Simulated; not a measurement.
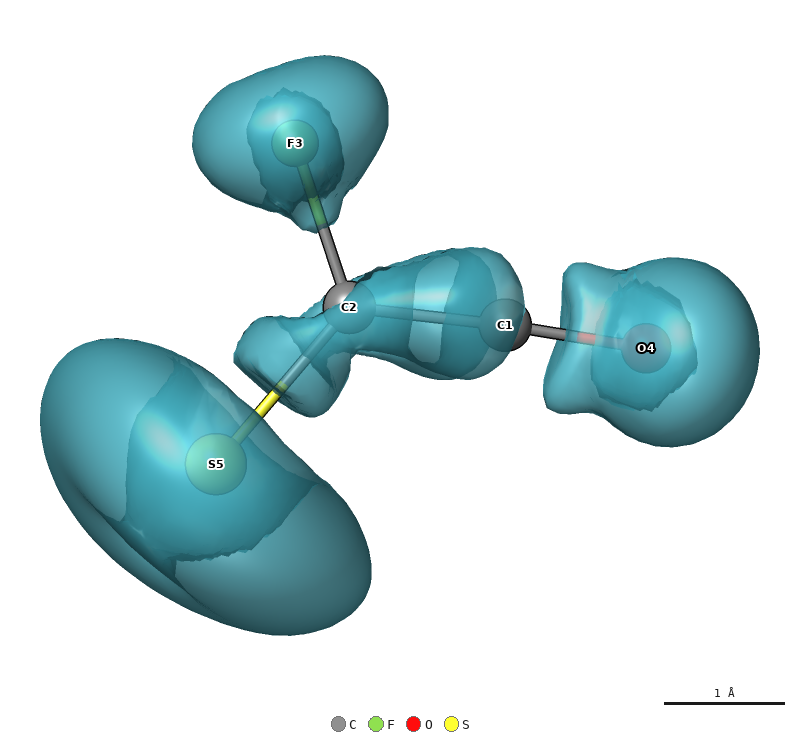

Figure 1: C2FOS (SMILES O=C=C(F)[S-]) (charge −1). Isosurface of the electron localisation function at 0.75 (cyan), seen at a tilt. Only the valence region is drawn (cores and ρ < 0.01 e/Å³ removed).

Geometry: BLYP-D3(BJ)/def2-SVPD.

Level of theory: isolated molecule in a Gaussian basis; Kohn-Sham density functional theory, functional PBE0.

The calculation's input:

```
crystal:
  periodic: [false, false, false]
  atoms:
    - {symbol: C, position_ang: [0.475980, -0.966265, 0.574860]}
    - {symbol: C, position_ang: [0.175721, -1.326604, 1.817895]}
    - {symbol: F, position_ang: [0.603939, -0.394418, 2.843265]}
    - {symbol: O, position_ang: [0.723876, -0.687365, -0.575577]}
    - {symbol: S, position_ang: [-0.661619, -2.786903, 2.237727]}
basis:
  gaussian:
    orbitals: def2-TZVPD
total_charge: -1
hamiltonian:
  xc: pbe0
output: {forces: true, orbitals: {seedname: orbitals}}
```

Command:

```sh
dft run input.yaml --threads 2 --pin off --max-ram 4350MiB --events-out events.jsonl --progress --plain --runs-dir runs
```

**Where are the electrons localised?**

The ELF exceeds this value in one region between bonded C–C atoms (shared pairs), one region on F in which the atom's valence shell and bonds are merged, one region on O in which the atom's valence shell and bonds are merged and one ring or bowl of non-bonding electrons around S.

Values along some short contacts:
C–O (1.21 Å): the ELF peaks at about 0.85 between the atoms (a short, multiple covalent bond). C–C (1.33 Å): the ELF peaks at about 0.90 between the atoms: a short, multiple covalent bond.

Run time: the run behind this (5 atoms in its input) took 4.5 s of wall time on 2 threads of Intel Xeon at 2.7 GHz. The host was shared, so the time is rough. The program was a development build.
